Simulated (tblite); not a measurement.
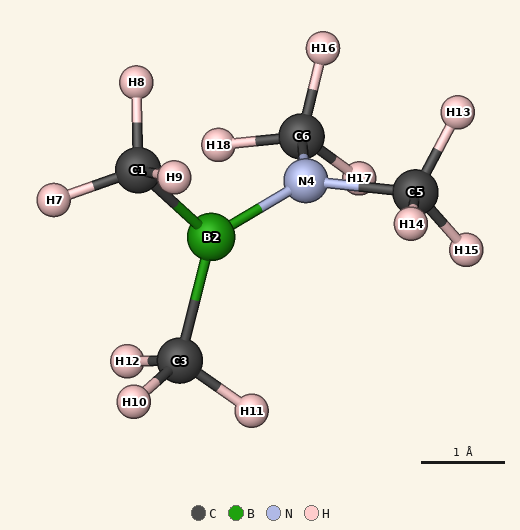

The structure as given in the input (ball-and-stick view, seen at a tilt; atoms are numbered from 1 in the order of the input). Bond lengths as drawn: B–C 1.59 Å, B–N 1.46 Å, C–H 1.09 to 1.10 Å and C–N 1.44 Å.

Saddle-point search, with input and output: C$_{4}$H$_{12}$BN

The run: saddle-point search of C$_{4}$H$_{12}$BN. Method and program: GFN2-xTB saddle search (eigenvector following) and harmonic vibrations, gas phase (tblite 0.8.0).

**The input**
```
{"job": {"xc": "GFN2-xTB", "basis": "xTB", "kind": "saddle"}, "charge": 0, "multiplicity": 1}
C     -1.649785     0.276272    -1.234939
B     -0.721031    -0.026439     0.013272
C     -1.368986    -0.425840     1.406907
N      0.724956     0.067228    -0.173343
C      1.458049     1.258823     0.158894
C      1.540044    -1.107877    -0.338816
H     -2.623404    -0.204119    -1.179121
H     -1.175052    -0.009189    -2.170807
H     -1.831039     1.348853    -1.301207
H     -2.381652    -0.046022     1.524280
H     -0.778065    -0.094125     2.257777
H     -1.434646    -1.511301     1.482009
H      2.199871     1.481261    -0.617917
H      0.771711     2.099711     0.233263
H      1.993644     1.164113     1.118547
H      2.119504    -1.038175    -1.270733
H      2.250600    -1.243544     0.489516
H      0.905281    -1.989630    -0.397582
```

The first line tells a small driver script what to run in tblite; the rest is the geometry in Å.

Launched with:
```bash
OMP_NUM_THREADS=1 python <driver script> task.json out
```

**Log**
```
step      E/eV     max force
  0    -512.14537   0.0505
  1    -512.15565   0.1126
  2    -512.14949   0.0550
  3    -512.15438   0.0467
  4    -512.16149   0.0915
  5    -512.15794   0.0433
  6    -512.16150   0.0422
  7    -512.16679   0.0568
  8    -512.17272   0.0842
  9    -512.17967   0.1230
 10    -512.18641   0.1189
 11    -512.19393   0.0896
 12    -512.20276   0.1594
 13    -512.19849   0.0542
 14    -512.20387   0.0775
 15    -512.20899   0.0611
 16    -512.21664   0.0546
 17    -512.22207   0.2231
 18    -512.21988   0.0333
 19    -512.22384   0.0561
 20    -512.22684   0.0708
 21    -512.22891   0.0331
 22    -512.22933   0.0396
 23    -512.22919   0.1077
 24    -512.22949   0.0402
 25    -512.22953   0.0649
 26    -512.22990   0.0183
 27    -512.22999   0.0264
 28    -512.23007   0.0287
 29    -512.22964   0.1181
 30    -512.23012   0.0059
 31    -512.23018   0.0172
 32    -512.23020   0.0303
 33    -512.23015   0.0540
 34    -512.23024   0.0370
 35    -512.23028   0.0226
 36    -512.23030   0.0119
 37    -512.23031   0.0059
 38    -512.23032   0.0068
 39    -512.23032   0.0014
lowest wavenumbers (cm-1): -145.2 27.8 79.9 150.7 160.5 209.0
```

**Trajectory as extended XYZ (Å, eV, eV/Å), 12 frames, from step=0 to step=39**
```
18
Properties=species:S:1:pos:R:3:forces:R:3 step=0 energy=-512.14537
C    -1.6498    0.2763   -1.2349   -0.0080   0.0060   0.0040
B    -0.7210   -0.0264    0.0133    0.0030   0.0000  -0.0080
C    -1.3690   -0.4258    1.4069    0.0140  -0.0080  -0.0050
N     0.7250    0.0672   -0.1733   -0.0010   0.0070  -0.0320
C     1.4580    1.2588    0.1589   -0.0040   0.0010  -0.0110
C     1.5400   -1.1079   -0.3388   -0.0030   0.0010   0.0100
H    -2.6234   -0.2041   -1.1791   -0.0120   0.0140   0.0060
H    -1.1751   -0.0092   -2.1708   -0.0170   0.0070   0.0000
H    -1.8310    1.3489   -1.3012    0.0010   0.0080   0.0130
H    -2.3817   -0.0460    1.5243    0.0140  -0.0090  -0.0020
H    -0.7781   -0.0941    2.2578    0.0130  -0.0090  -0.0040
H    -1.4346   -1.5113    1.4820    0.0150  -0.0080  -0.0130
H     2.1999    1.4813   -0.6179    0.0040  -0.0010  -0.0030
H     0.7717    2.0997    0.2333   -0.0040   0.0000  -0.0100
H     1.9936    1.1641    1.1185   -0.0090  -0.0060  -0.0090
H     2.1195   -1.0382   -1.2707    0.0310  -0.0140   0.0340
H     2.2506   -1.2435    0.4895   -0.0350   0.0100   0.0350
H     0.9053   -1.9896   -0.3976   -0.0020   0.0020  -0.0060
18
Properties=species:S:1:pos:R:3:forces:R:3 step=3 energy=-512.15438
C    -1.6645    0.2659   -1.2423   -0.0080   0.0020   0.0030
B    -0.7210   -0.0226   -0.0039    0.0020   0.0000  -0.0090
C    -1.3486   -0.4051    1.4030    0.0130  -0.0070   0.0000
N     0.7225    0.0760   -0.2234    0.0110   0.0100  -0.0230
C     1.4577    1.2500    0.1685   -0.0050  -0.0020  -0.0060
C     1.5326   -1.1096   -0.3451    0.0040   0.0010   0.0040
H    -2.6362   -0.2171   -1.1796   -0.0120   0.0040   0.0090
H    -1.1981   -0.0085   -2.1851   -0.0170   0.0000  -0.0030
H    -1.8495    1.3389   -1.2956   -0.0060   0.0050   0.0020
H    -2.3781   -0.0715    1.5138    0.0230  -0.0040   0.0040
H    -0.7727   -0.0268    2.2450    0.0140  -0.0060  -0.0120
H    -1.3605   -1.4912    1.5031    0.0140   0.0090  -0.0060
H     2.1981    1.5039   -0.6001    0.0090  -0.0010   0.0160
H     0.7730    2.0884    0.2791    0.0020  -0.0040  -0.0120
H     1.9952    1.1124    1.1219   -0.0240  -0.0090  -0.0060
H     2.1644   -1.0440   -1.2416    0.0230  -0.0050   0.0390
H     2.1935   -1.2550    0.5232   -0.0430   0.0020   0.0180
H     0.8921   -1.9840   -0.4411    0.0010   0.0060  -0.0180
18
Properties=species:S:1:pos:R:3:forces:R:3 step=7 energy=-512.16679
C    -1.6801    0.2633   -1.2475   -0.0110   0.0000  -0.0010
B    -0.7213   -0.0198   -0.0215    0.0000  -0.0010  -0.0080
C    -1.3232   -0.3955    1.3980    0.0120  -0.0140   0.0110
N     0.7198    0.0835   -0.2697    0.0170   0.0030  -0.0160
C     1.4517    1.2436    0.1727   -0.0040  -0.0010  -0.0030
C     1.5252   -1.1106   -0.3460    0.0120  -0.0090  -0.0020
H    -2.6638   -0.1908   -1.1602   -0.0040   0.0030   0.0080
H    -1.2366   -0.0399   -2.1926   -0.0180  -0.0010   0.0010
H    -1.8344    1.3406   -1.3181   -0.0080  -0.0040  -0.0010
H    -2.3671   -0.1092    1.5090    0.0350  -0.0040   0.0080
H    -0.7604    0.0306    2.2266    0.0060  -0.0100  -0.0220
H    -1.2795   -1.4788    1.5248    0.0110   0.0300  -0.0060
H     2.1915    1.5289   -0.5849    0.0140  -0.0070   0.0210
H     0.7652    2.0757    0.3155    0.0020   0.0000  -0.0170
H     1.9887    1.0691    1.1199   -0.0300  -0.0050   0.0030
H     2.2231   -1.0375   -1.1910    0.0010  -0.0030   0.0560
H     2.1180   -1.2776    0.5687   -0.0550   0.0000  -0.0140
H     0.8833   -1.9758   -0.5037    0.0190   0.0220  -0.0200
18
Properties=species:S:1:pos:R:3:forces:R:3 step=10 energy=-512.18641
C    -1.7030    0.2615   -1.2490    0.0030  -0.0070   0.0120
B    -0.7183   -0.0154   -0.0436   -0.0030   0.0010  -0.0080
C    -1.2846   -0.3887    1.3906    0.0180   0.0050  -0.0070
N     0.7196    0.0931   -0.3263    0.0490  -0.0150   0.0020
C     1.4445    1.2399    0.1676    0.0040  -0.0050  -0.0030
C     1.5175   -1.1108   -0.3397    0.0320  -0.0230  -0.0090
H    -2.6822   -0.1963   -1.1395   -0.0210  -0.0080   0.0120
H    -1.2791   -0.0411   -2.2026   -0.0060  -0.0090  -0.0130
H    -1.8638    1.3371   -1.3188   -0.0080   0.0190   0.0020
H    -2.3253   -0.1047    1.5269    0.0110   0.0040   0.0060
H    -0.7034    0.0414    2.2036    0.0190   0.0000  -0.0030
H    -1.2348   -1.4703    1.5195    0.0110  -0.0070  -0.0040
H     2.2186    1.5258   -0.5538    0.0060  -0.0160   0.0270
H     0.7611    2.0773    0.2918    0.0010   0.0110  -0.0200
H     1.9379    1.0467    1.1350   -0.0380   0.0000  -0.0040
H     2.3031   -1.0226   -1.1032   -0.0530  -0.0120   0.0990
H     2.0075   -1.3106    0.6315   -0.0820   0.0140  -0.0850
H     0.8847   -1.9624   -0.5902    0.0570   0.0490  -0.0050
18
Properties=species:S:1:pos:R:3:forces:R:3 step=14 energy=-512.20387
C    -1.7218    0.2489   -1.2473   -0.0030  -0.0020   0.0070
B    -0.7113   -0.0136   -0.0617   -0.0020   0.0030  -0.0050
C    -1.2477   -0.3823    1.3844    0.0010  -0.0070   0.0180
N     0.7236    0.1016   -0.3706    0.0230  -0.0080   0.0010
C     1.4344    1.2438    0.1588    0.0010   0.0020   0.0000
C     1.5164   -1.1061   -0.3308    0.0220  -0.0200  -0.0060
H    -2.6951   -0.2157   -1.1126   -0.0080  -0.0020   0.0080
H    -1.3171   -0.0560   -2.2085   -0.0080  -0.0070  -0.0060
H    -1.8928    1.3233   -1.3191   -0.0040   0.0050   0.0000
H    -2.2551   -0.0137    1.5698    0.0430  -0.0130   0.0030
H    -0.6016   -0.0350    2.1890   -0.0080  -0.0140  -0.0260
H    -1.2940   -1.4696    1.4713    0.0080   0.0310   0.0000
H     2.2390    1.5245   -0.5293    0.0100  -0.0160   0.0250
H     0.7513    2.0854    0.2552    0.0080   0.0050  -0.0240
H     1.8843    1.0458    1.1458   -0.0330   0.0050   0.0020
H     2.3794   -0.9969   -0.9989   -0.0460  -0.0070   0.0620
H     1.8949   -1.3392    0.6811   -0.0450   0.0070  -0.0620
H     0.9130   -1.9452   -0.6765    0.0410   0.0380   0.0010
18
Properties=species:S:1:pos:R:3:forces:R:3 step=17 energy=-512.22207
C    -1.7498    0.2326   -1.2403    0.0120  -0.0190   0.0140
B    -0.7038   -0.0092   -0.0830   -0.0040   0.0030  -0.0050
C    -1.1935   -0.3823    1.3780    0.0050   0.0170  -0.0070
N     0.7265    0.1220   -0.4235    0.0490   0.0120   0.0380
C     1.4220    1.2491    0.1602    0.0610   0.0900   0.0230
C     1.5082   -1.0931   -0.3376    0.0210  -0.0320  -0.0060
H    -2.7172   -0.2306   -1.0663   -0.0180  -0.0070   0.0110
H    -1.3764   -0.0895   -2.2083    0.0050  -0.0110  -0.0140
H    -1.9242    1.3043   -1.3271   -0.0050   0.0330  -0.0020
H    -2.1562    0.0603    1.6243    0.0060   0.0000   0.0010
H    -0.4856   -0.1162    2.1598    0.0070  -0.0020  -0.0040
H    -1.3297   -1.4626    1.4328    0.0010  -0.0170   0.0000
H     2.3341    1.4508   -0.4217   -0.1730  -0.0330   0.1370
H     0.7747    2.1297    0.1175    0.1360  -0.1230   0.0120
H     1.7174    1.0780    1.2162   -0.0620   0.0520  -0.1930
H     2.4418   -0.9600   -0.8956   -0.0590  -0.0140   0.0460
H     1.7650   -1.3707    0.7010   -0.0240   0.0130  -0.0730
H     0.9466   -1.9127   -0.7864    0.0420   0.0380   0.0190
18
Properties=species:S:1:pos:R:3:forces:R:3 step=21 energy=-512.22891
C    -1.7587    0.2151   -1.2346   -0.0030   0.0030  -0.0090
B    -0.7006   -0.0115   -0.0864   -0.0010   0.0010  -0.0010
C    -1.1707   -0.3966    1.3774   -0.0100  -0.0070   0.0180
N     0.7267    0.1395   -0.4366    0.0060   0.0010   0.0060
C     1.4066    1.2636    0.1713    0.0090   0.0120   0.0040
C     1.5113   -1.0743   -0.3494    0.0050  -0.0100  -0.0020
H    -2.7540   -0.1567   -1.0037    0.0090   0.0060  -0.0020
H    -1.4328   -0.2207   -2.1765   -0.0070   0.0040   0.0140
H    -1.8485    1.2859   -1.4201    0.0000  -0.0140   0.0000
H    -2.0714    0.1377    1.6754    0.0280  -0.0170  -0.0050
H    -0.4126   -0.2396    2.1426   -0.0210  -0.0070  -0.0190
H    -1.4275   -1.4574    1.3949    0.0060   0.0290   0.0040
H     2.3529    1.4348   -0.3502   -0.0240  -0.0040   0.0180
H     0.7867    2.1536    0.0708    0.0180  -0.0170   0.0020
H     1.6281    1.1120    1.2420   -0.0080   0.0070  -0.0280
H     2.4650   -0.9224   -0.8625   -0.0150  -0.0040   0.0110
H     1.7246   -1.3800    0.6890   -0.0040   0.0020  -0.0180
H     0.9747   -1.8831   -0.8435    0.0120   0.0130   0.0060
18
Properties=species:S:1:pos:R:3:forces:R:3 step=24 energy=-512.22949
C    -1.7622    0.2107   -1.2317   -0.0050   0.0050  -0.0110
B    -0.6996   -0.0123   -0.0874    0.0000   0.0000  -0.0010
C    -1.1623   -0.4029    1.3773    0.0130   0.0120  -0.0210
N     0.7266    0.1456   -0.4412    0.0020   0.0000   0.0010
C     1.4003    1.2686    0.1760    0.0030   0.0040   0.0010
C     1.5128   -1.0677   -0.3552    0.0010  -0.0030   0.0000
H    -2.7670   -0.1190   -0.9789    0.0130   0.0060  -0.0050
H    -1.4597   -0.2738   -2.1578   -0.0070   0.0080   0.0150
H    -1.8162    1.2752   -1.4617    0.0000  -0.0180   0.0010
H    -2.0390    0.1573    1.6922   -0.0280   0.0200   0.0070
H    -0.3923   -0.2797    2.1342    0.0260   0.0040   0.0180
H    -1.4552   -1.4520    1.3874   -0.0120  -0.0380  -0.0050
H     2.3604    1.4278   -0.3218   -0.0080   0.0000   0.0040
H     0.7910    2.1625    0.0525    0.0050  -0.0060   0.0020
H     1.5926    1.1245    1.2526    0.0000   0.0020  -0.0080
H     2.4755   -0.9061   -0.8468   -0.0040  -0.0010   0.0020
H     1.7061   -1.3887    0.6819    0.0000   0.0020  -0.0040
H     0.9883   -1.8700   -0.8717    0.0030   0.0030   0.0040
18
Properties=species:S:1:pos:R:3:forces:R:3 step=28 energy=-512.23007
C    -1.7607    0.1998   -1.2319   -0.0060   0.0080  -0.0180
B    -0.6989   -0.0177   -0.0856    0.0000   0.0000  -0.0010
C    -1.1620   -0.4136    1.3775   -0.0050  -0.0040   0.0070
N     0.7257    0.1531   -0.4393    0.0000   0.0000   0.0000
C     1.3892    1.2765    0.1885    0.0000   0.0000   0.0000
C     1.5231   -1.0535   -0.3641    0.0000   0.0000   0.0000
H    -2.7816   -0.0481   -0.9516    0.0180   0.0050  -0.0080
H    -1.4979   -0.3739   -2.1193   -0.0090   0.0140   0.0210
H    -1.7463    1.2436   -1.5463   -0.0020  -0.0280   0.0060
H    -1.9736    0.2236    1.7253    0.0100  -0.0080  -0.0020
H    -0.3680   -0.3835    2.1206   -0.0090  -0.0010  -0.0060
H    -1.5606   -1.4286    1.3685    0.0040   0.0120   0.0010
H     2.3453    1.4524   -0.3109    0.0000   0.0000   0.0000
H     0.7696    2.1648    0.0779    0.0000  -0.0010   0.0000
H     1.5869    1.1220    1.2622    0.0000   0.0000   0.0000
H     2.4824   -0.8801   -0.8581    0.0000   0.0000   0.0000
H     1.7233   -1.3794    0.6700    0.0000   0.0000   0.0000
H     1.0041   -1.8573   -0.8835    0.0000   0.0000   0.0000
18
Properties=species:S:1:pos:R:3:forces:R:3 step=31 energy=-512.23018
C    -1.7604    0.1954   -1.2323   -0.0010   0.0010  -0.0040
B    -0.6983   -0.0202   -0.0859    0.0000   0.0000   0.0000
C    -1.1614   -0.4162    1.3772   -0.0070  -0.0050   0.0090
N     0.7259    0.1550   -0.4393    0.0000   0.0000   0.0000
C     1.3857    1.2787    0.1918    0.0000   0.0000   0.0000
C     1.5265   -1.0495   -0.3664    0.0000   0.0000   0.0000
H    -2.7831   -0.0371   -0.9470    0.0030   0.0010  -0.0010
H    -1.5064   -0.3949   -2.1107   -0.0020   0.0030   0.0040
H    -1.7345    1.2330   -1.5632    0.0000  -0.0060   0.0010
H    -1.9459    0.2484    1.7366    0.0120  -0.0100  -0.0040
H    -0.3608   -0.4199    2.1137   -0.0110  -0.0010  -0.0070
H    -1.5984   -1.4152    1.3644    0.0060   0.0160   0.0020
H     2.3423    1.4575   -0.3055    0.0000   0.0000   0.0000
H     0.7645    2.1658    0.0815    0.0000   0.0000   0.0000
H     1.5817    1.1228    1.2656    0.0000   0.0000   0.0000
H     2.4854   -0.8725   -0.8598    0.0000   0.0000   0.0000
H     1.7274   -1.3771    0.6670    0.0000   0.0000   0.0000
H     1.0098   -1.8537   -0.8875    0.0000   0.0000   0.0000
18
Properties=species:S:1:pos:R:3:forces:R:3 step=35 energy=-512.23028
C    -1.7599    0.1881   -1.2332    0.0020  -0.0010   0.0050
B    -0.6976   -0.0254   -0.0866   -0.0010   0.0000   0.0000
C    -1.1604   -0.4241    1.3759   -0.0110  -0.0050   0.0110
N     0.7257    0.1590   -0.4388    0.0000   0.0000   0.0000
C     1.3771    1.2836    0.1996    0.0000   0.0000   0.0000
C     1.5343   -1.0404   -0.3716    0.0000   0.0000   0.0000
H    -2.7881    0.0042   -0.9338   -0.0050  -0.0010   0.0020
H    -1.5338   -0.4510   -2.0845    0.0020  -0.0040  -0.0050
H    -1.6973    1.2068   -1.6122    0.0010   0.0070  -0.0020
H    -1.8857    0.2927    1.7601    0.0150  -0.0150  -0.0060
H    -0.3495   -0.4972    2.0975   -0.0140   0.0000  -0.0090
H    -1.6730   -1.3861    1.3570    0.0100   0.0200   0.0030
H     2.3340    1.4706   -0.2940    0.0000   0.0000   0.0000
H     0.7508    2.1675    0.0918    0.0000   0.0000   0.0000
H     1.5706    1.1235    1.2732    0.0000   0.0000   0.0000
H     2.4923   -0.8544   -0.8636    0.0000   0.0000   0.0000
H     1.7372   -1.3721    0.6601    0.0000   0.0000   0.0000
H     1.0234   -1.8454   -0.8970    0.0000   0.0000   0.0000
18
Properties=species:S:1:pos:R:3:forces:R:3 step=39 energy=-512.23032
C    -1.7597    0.1840   -1.2340    0.0000   0.0000  -0.0010
B    -0.6975   -0.0275   -0.0870    0.0000   0.0000   0.0000
C    -1.1602   -0.4272    1.3753    0.0000   0.0000   0.0010
N     0.7255    0.1614   -0.4382    0.0000   0.0000   0.0000
C     1.3732    1.2858    0.2044    0.0000   0.0000   0.0000
C     1.5377   -1.0357   -0.3747    0.0000   0.0000   0.0000
H    -2.7901    0.0237   -0.9283    0.0010   0.0000   0.0000
H    -1.5473   -0.4789   -2.0711    0.0000   0.0010   0.0010
H    -1.6797    1.1924   -1.6370    0.0000  -0.0010   0.0000
H    -1.8554    0.3120    1.7712    0.0010  -0.0010   0.0000
H    -0.3464   -0.5328    2.0890   -0.0010   0.0000  -0.0010
H    -1.7069   -1.3693    1.3548    0.0000   0.0010   0.0000
H     2.3302    1.4769   -0.2877    0.0000   0.0000   0.0000
H     0.7447    2.1684    0.0985    0.0000   0.0000   0.0000
H     1.5660    1.1229    1.2777    0.0000   0.0000   0.0000
H     2.4950   -0.8454   -0.8664    0.0000   0.0000   0.0000
H     1.7419   -1.3699    0.6560    0.0000   0.0000   0.0000
H     1.0290   -1.8408   -0.9023    0.0000   0.0000   0.0000
```

**Summary**

- outcome: converged
- total energy: −512.2303 eV
- point group: Cs
- hardware: 1 CPU thread, shared host
- wall time: 9.4 s
- peak memory: 0.2 GiB

Hardware: one thread of Intel Xeon at 2.8 GHz. The machine was shared with other jobs.
